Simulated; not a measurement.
```yaml
crystal:
  lattice:
    - [3.20657, 0.00000, 0.00000]
    - [-1.60329, 2.77697, 0.00000]
    - [0.00000, 0.00000, 17.00000]
  atoms:
    - { symbol: Ga, position: [0.33333, 0.66667, 0.23529] }
    - { symbol: N, position: [0.66667, 0.33333, 0.23529] }
    - { symbol: O, position: [0.33333, 0.66667, 0.40765] }
```

A point of a scan over the structure, not its minimum; not relaxed (largest force 0.8 eV/Å); PAW files of the earlier set (soft_1); spin-polarised.

These are results of an electronic-structure code, DFT PBE+D3(BJ), scalar-relativistic, plane waves, PAW, not measurements.

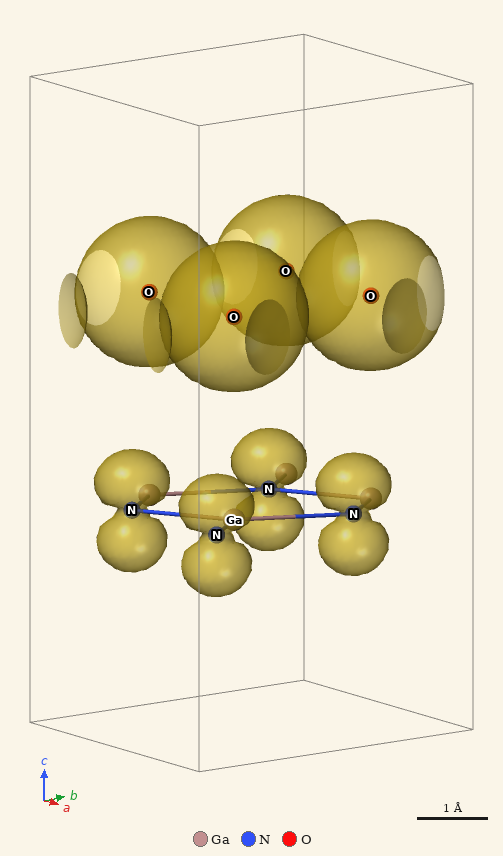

GaNO (slab). Isosurfaces of the spin density (up minus down) at +0.04 (yellow) and −0.04 e/Å³ (cyan), seen slightly off an axis. Sticks mark near contacts.

In a PAW calculation such maps are meaningful between the atoms, not at the nuclei.

Describe the spin distribution.

The spin density sits on O: +1.8 μB in one cell of 3 atoms, with smaller moments on other sites: N (up to +0.11 μB): a single local moment. The cell of the calculation (3 atoms) carries 2.0 μB of net spin moment. Only one sign reaches the isovalue.

Time and hardware: the PBE+D3(BJ) single point behind this (3 atoms in its input) needed 13 s (wall time) on one thread of Arm Neoverse V1, with a peak memory of 0.36 GiB. Launch command: `dft run input.yaml --threads 1 --pin off --max-ram 3072MiB --backend cpu --events-out ev --progress --plain --runs-dir out`. The host was shared, so the time is rough. The program was a development build.
